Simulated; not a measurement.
# Run report: GaNHClF, geometry relaxation

System: GaNHClF, multiplicity 2.
Method: wB97X-V/def2-SVP, UKS.

Figures and captions count atoms from 1; the log counts them from 0 in places.

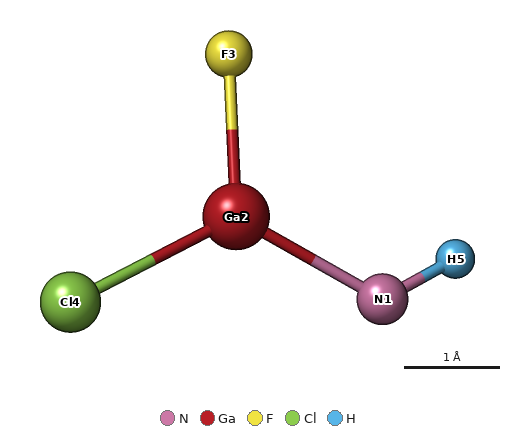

**Figure 1.** The starting structure (ball-and-stick view, seen at a tilt; atoms are numbered from 1 in the order of the input). Sticks mark near contacts. Bond lengths as drawn: Cl–Ga 2.12 Å, F–Ga 1.74 Å, Ga–N 1.79 Å and H–N 1.01 Å.

Input file
```yaml
crystal:
  periodic: [false, false, false]
  atoms:
    - {symbol: "N", position_ang: [-0.193400, 1.027000, -0.045900]}
    - {symbol: Ga, position_ang: [0.233000, -0.711000, 0.012900]}
    - {symbol: F, position_ang: [1.569300, -1.221300, 1.009300]}
    - {symbol: Cl, position_ang: [-0.740100, -2.208600, -1.123700]}
    - {symbol: H, position_ang: [0.201900, 1.691500, 0.596800]}
basis:
  gaussian: {orbitals: def2-SVP}
hamiltonian: {xc: {name: wB97X-V}}
magnetization: {spin_polarized: true, initial_magnetization: 1}
relax: {}
```

Hardware: 1 thread of Arm Neoverse V2, 24 GiB of memory available, shared host.

Launched with:
```bash
dft run job.yaml --threads 1 --pin off --max-ram 3480MiB --events-out events.jsonl --progress --plain --runs-dir runs
```

Log
```
The last accepted step is kept in runs//last_step.txt (removed where the run ends without a failure and the disk answers)
Functional definition: wB97X-V
  name "wB97X-V"
  parameter omega = 0.3/bohr
  parameter cx = 0.167
  parameter cx1 = 0.603
  parameter cx2 = 1.194
  parameter css0 = 0.556
  parameter css1 = -0.257
  parameter cos0 = 1.219
  parameter cos1 = -1.850
  parameter b = 6.0
  parameter c = 0.01
  exchange = spin_sum(e_x_unif_sr(omega)*poly(b97_u_x, 1 - cx, cx1, cx2)) + cx*exact_x_sr(omega) + exact_x_lr(omega)
  correlation = spin_sum(e_c_pw_same_spin*poly(b97_u_same, css0, css1))
      + integral(e_c_pw_opposite_spin*poly(b97_u_opposite, cos0, cos1)) + vv10(b, c)
856 factors; integrals over basis functions are off by at most 2.1e-4 eV
216 factors; integrals over basis functions are off by at most 1.4e-6 eV
mean field evaluation 1: about -69098.4310 eV, gradient 3.2e1 eV
mean field evaluation 2: about -69098.3461 eV, gradient 3.7e1 eV
mean field evaluation 4: about -69102.3829 eV, gradient 1.3e0 eV
mean field evaluation 8: about -69102.4050 eV, gradient 9.1e-2 eV
mean field evaluation 16: about -69102.4072 eV, gradient 9.1e-3 eV
mean field evaluation 32: about -69102.4008 eV, gradient 9.1e-1 eV
mean field -69102.40724613 eV, -2539.4666270015 hartree, gradient 1.8e-5 eV, S^2 0.752851; 2 other end points of the search recorded, 0 dependent functions left out
the calculation of the forces begins
reference -69102.40724441 eV, -2539.4666269383 hartree; 33, 32 occupied and 50, 51 virtual orbitals, 856 factors
relax step   1: F+E_penalty+E_count = -69102.40724613 eV  Δ(F+E_penalty+E_count) = +0.000e0 eV  max|allowed force component| = 1.152e0 eV/Å  Δτ_max = 0.0000 Å  (76 SCF iters, accepted)
these checks for a lower state are left out or cut short: starts, cluster_reference, orbital_swaps, neighbouring_geometries, increment
856 factors; integrals over basis functions are off by at most 2.1e-4 eV
216 factors; integrals over basis functions are off by at most 1.4e-6 eV
mean field -69102.49572041 eV, -2539.4698783711 hartree, gradient 2.1e-5 eV, S^2 0.753218; 0 other end points of the search recorded, 0 dependent functions left out
[... from here on the field's lines of each further geometry are left out, up to the last ...]
relax step   2: F+E_penalty+E_count = -69102.49572041 eV  Δ(F+E_penalty+E_count) = -8.847e-2 eV  max|allowed force component| = 8.807e-1 eV/Å  Δτ_max = 0.0975 Å  (64 SCF iters, accepted)
relax step   3: F+E_penalty+E_count = -69102.41567688 eV  Δ(F+E_penalty+E_count) = +8.004e-2 eV  max|allowed force component| = 2.421e0 eV/Å  Δτ_max = 0.1957 Å  (51 SCF iters, rejected (line search))
relax step   4: F+E_penalty+E_count = -69102.53215517 eV  Δ(F+E_penalty+E_count) = -3.643e-2 eV  max|allowed force component| = 5.351e-1 eV/Å  Δτ_max = 0.0977 Å  (90 SCF iters, accepted)
relax step   5: F+E_penalty+E_count = -69102.55655272 eV  Δ(F+E_penalty+E_count) = -2.440e-2 eV  max|allowed force component| = 1.489e-1 eV/Å  Δτ_max = 0.1000 Å  (61 SCF iters, accepted)
relax step   6: F+E_penalty+E_count = -69102.56079335 eV  Δ(F+E_penalty+E_count) = -4.241e-3 eV  max|allowed force component| = 2.781e-1 eV/Å  Δτ_max = 0.0762 Å  (47 SCF iters, accepted)
relax step   7: F+E_penalty+E_count = -69102.56909098 eV  Δ(F+E_penalty+E_count) = -8.298e-3 eV  max|allowed force component| = 1.455e-1 eV/Å  Δτ_max = 0.0525 Å  (49 SCF iters, accepted)
relax step   8: F+E_penalty+E_count = -69102.57476082 eV  Δ(F+E_penalty+E_count) = -5.670e-3 eV  max|allowed force component| = 2.968e-1 eV/Å  Δτ_max = 0.0615 Å  (45 SCF iters, accepted)
relax step   9: F+E_penalty+E_count = -69102.57598379 eV  Δ(F+E_penalty+E_count) = -1.223e-3 eV  max|allowed force component| = 3.658e-1 eV/Å  Δτ_max = 0.0297 Å  (61 SCF iters, accepted)
relax step  10: F+E_penalty+E_count = -69102.57977352 eV  Δ(F+E_penalty+E_count) = -3.790e-3 eV  max|allowed force component| = 2.667e-1 eV/Å  Δτ_max = 0.0557 Å  (46 SCF iters, accepted)
relax step  11: F+E_penalty+E_count = -69102.58232335 eV  Δ(F+E_penalty+E_count) = -2.550e-3 eV  max|allowed force component| = 3.052e-2 eV/Å  Δτ_max = 0.0470 Å  (49 SCF iters, accepted)
relax step  12: F+E_penalty+E_count = -69102.58243725 eV  Δ(F+E_penalty+E_count) = -1.139e-4 eV  max|allowed force component| = 6.409e-2 eV/Å  Δτ_max = 0.0207 Å  (44 SCF iters, accepted)
relax step  13: F+E_penalty+E_count = -69102.58253636 eV  Δ(F+E_penalty+E_count) = -9.911e-5 eV  max|allowed force component| = 2.421e-2 eV/Å  Δτ_max = 0.0028 Å  (41 SCF iters, accepted)
the calculation of the forces begins
reference -69102.58256411 eV, -2539.4730698184 hartree; 33, 32 occupied and 50, 51 virtual orbitals, 856 factors
relax step  14: F+E_penalty+E_count = -69102.58256582 eV  Δ(F+E_penalty+E_count) = -2.946e-5 eV  max|allowed force component| = 8.121e-3 eV/Å  Δτ_max = 0.0059 Å  (40 SCF iters, accepted)
856 factors; integrals over basis functions are off by at most 2.3e-4 eV
216 factors; integrals over basis functions are off by at most 1.5e-6 eV
mean field evaluation 160: about -69101.8911 eV, gradient 4.3e0 eV
```

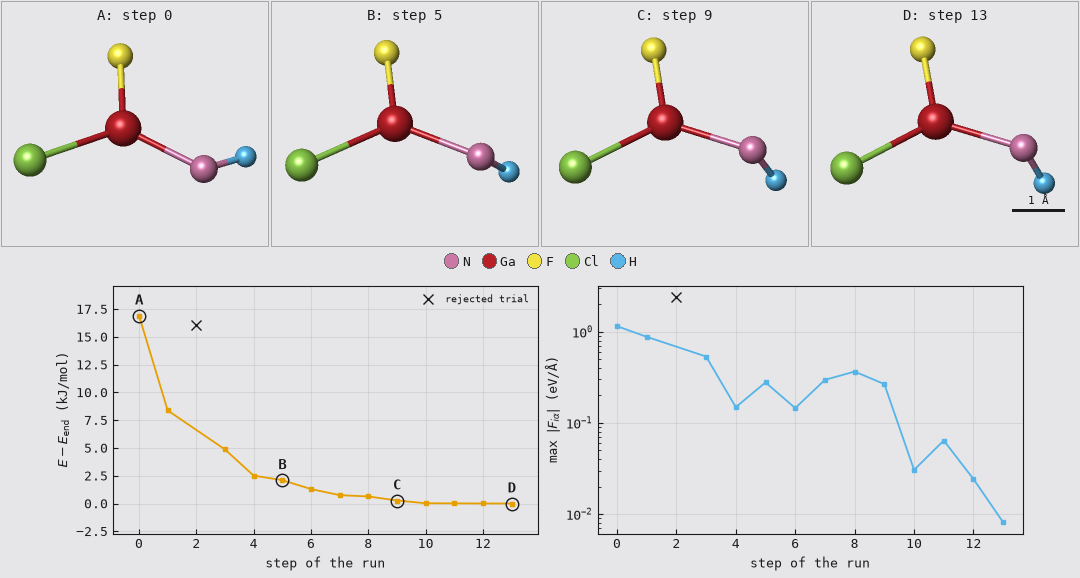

**Figure 2.** Frames of the relaxation (ball-and-stick view, seen at a tilt) above the curves, on which the letters mark them (the first geometry is step 0 here and step 1 in the log).

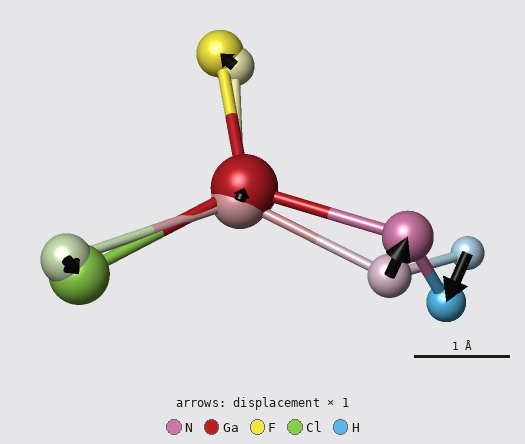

**Figure 3.** Start (faint) and end (solid) with the displacements as black arrows, at true length (ball-and-stick view, seen at a tilt). The two geometries are laid on each other by the best rigid fit. H5 moves most after the best rigid fit: 0.57 Å. By element the largest moves are H 0.57 Å, N 0.47 Å, Cl 0.23 Å, F 0.20 Å, Ga 0.14 Å. Among the contacts that change: N1–Ga2 1.791 → 1.848 Å, N1–H5 1.005 → 1.032 Å, Ga2–Cl4 2.117 → 2.121 Å. Among the angles that change: Ga2–N1–H5 121.8° → 113.6°. After 13 geometry steps the energy has fallen by 16.9 kJ/mol. Largest force component: 1.2 eV/Å at the start, 0.0081 eV/Å at the end. The line search rejected the trial step at point 2 (counted from 0) and went back. (Atoms are counted from 1 in the order of the input.)

```
mean field -69102.58256582 eV, -2539.4730698810 hartree, gradient 1.1e-5 eV, S^2 0.753867; 3 other end points of the search recorded, 0 dependent functions left out
the calculation of the forces begins
reference -69102.58256411 eV, -2539.4730698184 hartree; 33, 32 occupied and 50, 51 virtual orbitals, 856 factors
Total energy: -69102.58256411 eV, -2539.4730698184 hartree
Atom 0 at     0.235536     1.139694    -0.141898 Å, force    -0.007288     0.003492     0.008121 eV/Å
Atom 1 at     0.373676    -0.694122     0.040988 Å, force     0.000563     0.004120    -0.005725 eV/Å
Atom 2 at     1.697379    -1.378894     0.943337 Å, force     0.003798    -0.003521     0.004422 eV/Å
Atom 3 at    -0.881066    -2.072190    -0.971637 Å, force    -0.002104    -0.001057     0.000195 eV/Å
Atom 4 at    -0.354824     1.583112     0.578610 Å, force     0.005032    -0.003034    -0.007013 eV/Å
Dipole moment:    -0.299031     0.307937     0.182350 e Å
```

Trajectory as extended XYZ (Å, eV, eV/Å), 14 frames, from step=1 to step=14
```
5
Properties=species:S:1:pos:R:3:forces:R:3 step=1 energy=-69102.40725
N    -0.1934    1.0270   -0.0459   -0.9653   0.8614  -1.1080
Ga    0.2330   -0.7110    0.0129    0.3482  -1.1521   0.2102
F     1.5693   -1.2213    1.0093    0.1351  -0.1877   0.0263
Cl   -0.7401   -2.2086   -1.1237    0.0264   0.0621   0.0563
H     0.2019    1.6915    0.5968    0.4556   0.4162   0.8151
5
Properties=species:S:1:pos:R:3:forces:R:3 step=2 energy=-69102.49572
N    -0.1499    1.0633   -0.1252   -0.0819   0.8807  -0.1014
Ga    0.2398   -0.7115    0.0314    0.2616  -0.4909   0.1763
F     1.5888   -1.2652    0.9941   -0.0082  -0.0133  -0.0186
Cl   -0.7454   -2.2017   -1.0966   -0.0661  -0.0302   0.0063
H     0.1374    1.6926    0.6458   -0.1055  -0.3463  -0.0626
5
Properties=species:S:1:pos:R:3:forces:R:3 step=3 energy=-69102.41568 accepted=F
N    -0.0164    1.1191   -0.2459    0.0798   1.3405   2.3840
Ga    0.3093   -0.6977   -0.0112    0.0229  -0.1007   0.1608
F     1.6099   -1.3040    0.9924   -0.0956   0.1177  -0.1308
Cl   -0.8044   -2.1892   -1.0276    0.0104   0.0357   0.0068
H    -0.0277    1.6494    0.7417   -0.0175  -1.3933  -2.4208
5
Properties=species:S:1:pos:R:3:forces:R:3 step=4 energy=-69102.53215
N    -0.0741    1.0909   -0.1790    0.0831   0.5351   0.2403
Ga    0.2648   -0.7085    0.0254    0.0973  -0.1623   0.0698
F     1.6042   -1.2792    0.9897   -0.0088   0.0126  -0.0163
Cl   -0.7751   -2.1903   -1.0684   -0.0496  -0.0250   0.0132
H     0.0509    1.6647    0.6818   -0.1220  -0.3604  -0.3070
5
Properties=species:S:1:pos:R:3:forces:R:3 step=5 energy=-69102.55655
N     0.0182    1.1123   -0.2019    0.0459   0.1489   0.1271
Ga    0.2816   -0.7055    0.0196    0.0505   0.0027  -0.0136
F     1.6186   -1.2811    0.9817    0.0031  -0.0160   0.0022
Cl   -0.8060   -2.1768   -1.0438   -0.0380  -0.0143   0.0196
H    -0.0417    1.6288    0.6938   -0.0614  -0.1213  -0.1353
5
Properties=species:S:1:pos:R:3:forces:R:3 step=6 energy=-69102.56079
N     0.0715    1.1289   -0.1969    0.1242  -0.0468  -0.2781
Ga    0.3284   -0.6918   -0.0107   -0.2465  -0.2262   0.0220
F     1.6232   -1.3012    0.9861    0.0502  -0.0017  -0.0507
Cl   -0.8367   -2.1699   -1.0184    0.1679   0.2231   0.1092
H    -0.1157    1.6115    0.6893   -0.0957   0.0516   0.1976
5
Properties=species:S:1:pos:R:3:forces:R:3 step=7 energy=-69102.56909
N     0.0910    1.1297   -0.2027    0.0566   0.0106   0.1455
Ga    0.3314   -0.6951    0.0223   -0.1138  -0.0629  -0.0654
F     1.6457   -1.3391    0.9720   -0.0036   0.0557  -0.0230
Cl   -0.8350   -2.1437   -1.0124    0.0667   0.1146   0.0775
H    -0.1625    1.6258    0.6703   -0.0059  -0.1180  -0.1346
5
Properties=species:S:1:pos:R:3:forces:R:3 step=8 energy=-69102.57476
N     0.1366    1.1314   -0.1859    0.1913  -0.2382  -0.2826
Ga    0.3396   -0.6967    0.0286   -0.0445   0.0016  -0.0379
F     1.6610   -1.3462    0.9637   -0.0111   0.0318  -0.0172
Cl   -0.8498   -2.1226   -1.0020    0.0268   0.0522   0.0410
H    -0.2168    1.6117    0.6450   -0.1626   0.1526   0.2968
5
Properties=species:S:1:pos:R:3:forces:R:3 step=9 energy=-69102.57598
N     0.1568    1.1325   -0.1759    0.2310  -0.2780  -0.3579
Ga    0.3438   -0.6971    0.0310   -0.0239   0.0182  -0.0237
F     1.6683   -1.3507    0.9586   -0.0131   0.0244  -0.0147
Cl   -0.8544   -2.1161   -0.9971    0.0168   0.0409   0.0305
H    -0.2437    1.6090    0.6328   -0.2109   0.1944   0.3658
5
Properties=species:S:1:pos:R:3:forces:R:3 step=10 energy=-69102.57977
N     0.1956    1.1337   -0.1576    0.1853  -0.1879  -0.2667
Ga    0.3532   -0.6981    0.0353   -0.0040   0.0322  -0.0106
F     1.6816   -1.3589    0.9501   -0.0009  -0.0025   0.0002
Cl   -0.8659   -2.1007   -0.9876    0.0032   0.0185   0.0144
H    -0.2936    1.6017    0.6092   -0.1836   0.1397   0.2627
5
Properties=species:S:1:pos:R:3:forces:R:3 step=11 energy=-69102.58232
N     0.2233    1.1348   -0.1469    0.0046   0.0305  -0.0132
Ga    0.3659   -0.6964    0.0392    0.0124  -0.0183   0.0047
F     1.6930   -1.3705    0.9456   -0.0062  -0.0054  -0.0019
Cl   -0.8764   -2.0820   -0.9781   -0.0013   0.0010   0.0046
H    -0.3351    1.5917    0.5896   -0.0095  -0.0078   0.0058
5
Properties=species:S:1:pos:R:3:forces:R:3 step=12 energy=-69102.58244
N     0.2342    1.1380   -0.1418   -0.0508   0.0641   0.0545
Ga    0.3723   -0.6945    0.0405    0.0122  -0.0199   0.0098
F     1.6969   -1.3787    0.9430   -0.0064   0.0025  -0.0028
Cl   -0.8797   -2.0746   -0.9725   -0.0040  -0.0007  -0.0013
H    -0.3530    1.5873    0.5802    0.0490  -0.0460  -0.0601
5
Properties=species:S:1:pos:R:3:forces:R:3 step=13 energy=-69102.58254
N     0.2324    1.1386   -0.1429   -0.0148   0.0242   0.0161
Ga    0.3725   -0.6944    0.0397    0.0057  -0.0073   0.0087
F     1.6961   -1.3780    0.9439   -0.0038   0.0023  -0.0032
Cl   -0.8796   -2.0749   -0.9726   -0.0024  -0.0003  -0.0014
H    -0.3507    1.5863    0.5814    0.0153  -0.0190  -0.0202
5
Properties=species:S:1:pos:R:3:forces:R:3 step=14 energy=-69102.58257
N     0.2355    1.1397   -0.1419   -0.0073   0.0035   0.0081
Ga    0.3737   -0.6941    0.0410    0.0006   0.0041  -0.0057
F     1.6974   -1.3789    0.9433    0.0038  -0.0035   0.0044
Cl   -0.8811   -2.0722   -0.9716   -0.0021  -0.0011   0.0002
H    -0.3548    1.5831    0.5786    0.0050  -0.0030  -0.0070
```

Results in brief

| quantity | value |
| --- | --- |
| outcome | converged |
| total energy | −2539.473070 hartree |
| basis functions | 83 |
| largest force | 0.011 eV/Å |
| ⟨S²⟩ | 0.754 |
| SCF solution under orbital rotations | stable |
| dipole moment | 2.24 D |
| wall time | 4.2 min |
| peak memory | 0.38 GiB |
